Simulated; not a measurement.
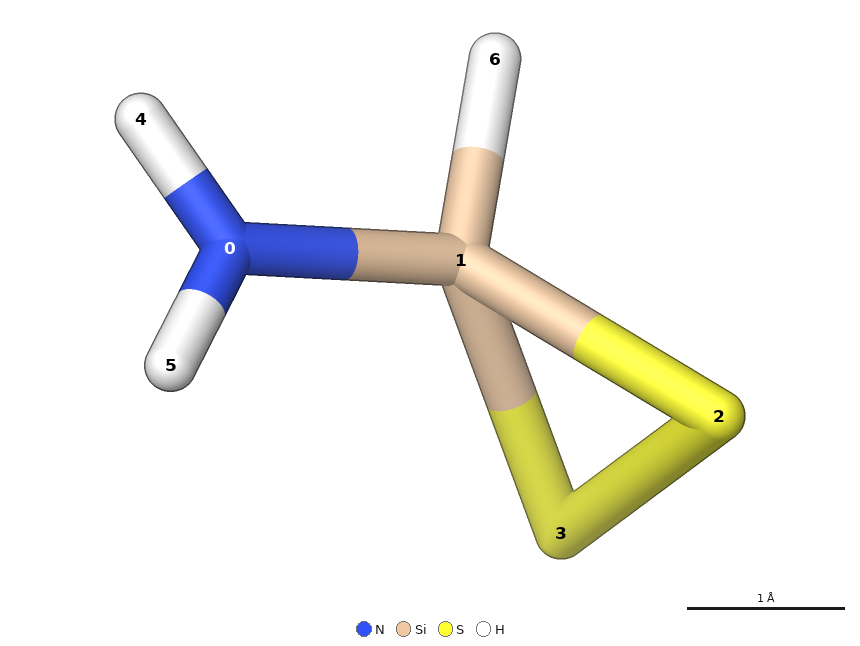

The picture shows the input geometry. Atoms are numbered from 0, in the order of the input.

Input file:

```yaml
crystal:
  periodic: [false, false, false]
  atoms:
    - {symbol: N, position_ang: [-0.795824, 0.856440, -0.239505]}
    - {symbol: Si, position_ang: [0.511309, -0.187826, -0.047383]}
    - {symbol: S, position_ang: [0.789086, -1.309123, 1.701399]}
    - {symbol: S, position_ang: [0.296139, -2.268268, -0.178829]}
    - {symbol: H, position_ang: [-0.707830, 1.740832, -0.708623]}
    - {symbol: H, position_ang: [-1.722010, 0.664141, 0.101149]}
    - {symbol: H, position_ang: [1.690329, 0.435903, -0.674009]}
basis:
  gaussian: {orbitals: "6-31G*"}
hamiltonian: {xc: {name: r2SCAN}}
md: {timestep: 1 fs, n_steps: 30, ensemble: nvt_langevin, temperature: 1500, initial_velocities: maxwell_boltzmann, friction: 0.01, seed: 180}
```

Command:

```sh
dft run in.yaml --threads 2 --pin off --events-out ev --progress --plain --max-ram 4352MiB
```

What the program printed (its end):

```
mean field -31083.78463623 eV, -1142.3080160353 hartree, gradient 1.4e-5 eV, S^2 0.000000; 1 other end points of the search recorded, 0 dependent functions left out
the calculation of the forces begins
reference -31083.78464500 eV, -1142.3080163577 hartree; 28, 28 occupied and 50, 50 virtual orbitals, 938 factors
md step    30: t =    30.00 fs  T =   539.8 K  F+E_penalty+E_count = -31083.78463623 eV  E_kin = 0.488392 eV  (31 SCF iters)
Total energy: -31083.78464500 eV, -1142.3080163577 hartree
Atom 0 at    -1.112190     0.610515    -0.231377 Å, force     4.159864     0.192778    -1.933059 eV/Å
Atom 1 at     0.532509    -0.107877    -0.154981 Å, force    -3.056820    -0.194321     0.088960 eV/Å
Atom 2 at     0.723782    -1.279303     1.584845 Å, force     0.640894     0.153774     0.564829 eV/Å
Atom 3 at     0.394373    -2.268785    -0.314322 Å, force     0.300147     0.651661    -0.533424 eV/Å
Atom 4 at    -1.114251     1.603214    -0.356129 Å, force    -0.273959     0.632359    -0.088637 eV/Å
Atom 5 at    -1.813379     0.298231     0.347804 Å, force    -1.903445    -0.982905     1.683733 eV/Å
Atom 6 at     1.440719     0.850379    -0.850623 Å, force     0.133321    -0.453345     0.217597 eV/Å
Dipole moment:    -0.094249     0.733807    -0.106563 e Å
```

The run converged.

Timing: the calculation behind this (7 atoms in its input) took 81 s of wall time on 2 threads of Arm Neoverse V2. The host was shared with other jobs. The program was a development build.
